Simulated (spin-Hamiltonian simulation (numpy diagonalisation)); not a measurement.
# Magnetometry of isolated spins: Fe³⁺

Computed from a spin Hamiltonian for Fe³⁺ in a powder, as isolated centres without exchange between them. Spin S = 5/2; g = 2.0028; D = 4020 MHz. χ is taken as moment over field at 0.5 T.

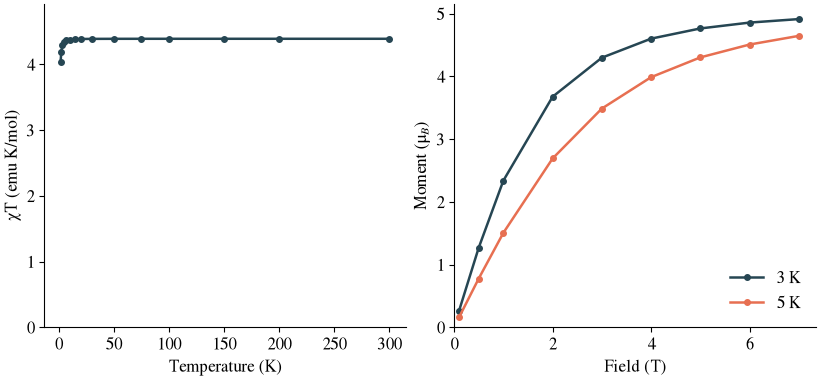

At 300 K χT is 4.389 emu K/mol, an effective moment of 5.92 μ_B. Free spins with S = 5/2 and these g values give the same: N_A μ_B² g² S(S + 1)/3k_B = 4.389. On cooling to 1.8 K it falls by 8.1 %. The field of 0.5 T used here begins to saturate the spins at such temperatures, which accounts for it. At 3 K and 7 T the moment is 4.91 μ_B, close to the saturation value g S = 5.01 μ_B.
